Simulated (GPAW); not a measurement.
# Polarising 1T-VSe2 monolayer with a field along the normal

The dipole of the cell at several fields, atoms fixed. What does the strongest field give, and what length does the slope stand for?

Set-up. GPAW 26.7.0, plane waves (400 eV), PAW setups, PBE, 12×12 mesh, a dipole layer in the vacuum; geometry relaxed without an applied field with GPAW. The cell's area is 9.73 Å², and e/ε0 = 180.95 V Å.

The runs, one held back:

```
field (V/Å)  dipole (e Å)
       −0.2       −0.0583
       −0.1       −0.0292
      −0.05       −0.0146
       0.05        0.0146
        0.1        0.0292
        0.2        0.0583
        0.3             ?
```

Q: What is the dipole at 0.3 V/Å?

Worked answer. A line through the 6 points has the slope α = 0.292 e Å per V/Å and the intercept p₀ = 0.0000 e Å (r.m.s. residual 2.8e−05). At 0.3 V/Å it gives p = 0.0000 + 0.292 × 0.3 = 0.0875 e Å; the run gives 0.0875 e Å, so the response stays linear to 0.0 % of the induced part. Dividing by ε0 and the area: α/(ε0 A) = 0.292 × 180.95 / 9.73 = 5.42 Å, against 3.16 Å between the outer nuclei.

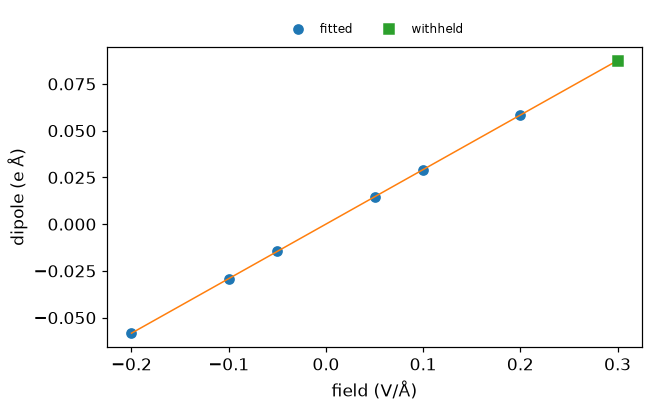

The line and the withheld run.

**Limits.** This is the electronic response alone; ions that move would add to it in polar layers. Spin-polarised runs started from parallel moments; another order may lie lower.

Wall times in the study that this comes from, which may hold more runs than are used here (GPAW, PBE, spin-polarised, VSe2, 3 atoms, k-mesh 12×12), all on 1 thread of Arm Neoverse V1, shared host:

| run | cutoff | runs | wall time |
| --- | --- | --- | --- |
| relaxation | 600 eV | 1 | 15 min |
| whole script | 400 eV | 8 | 66 s to 4.4 min each |

[Logs are printed without paths, hosts, clocks, repeated set-up lines and the standing remarks that a program may print on its own settings, such as how far it seeks lower states.]
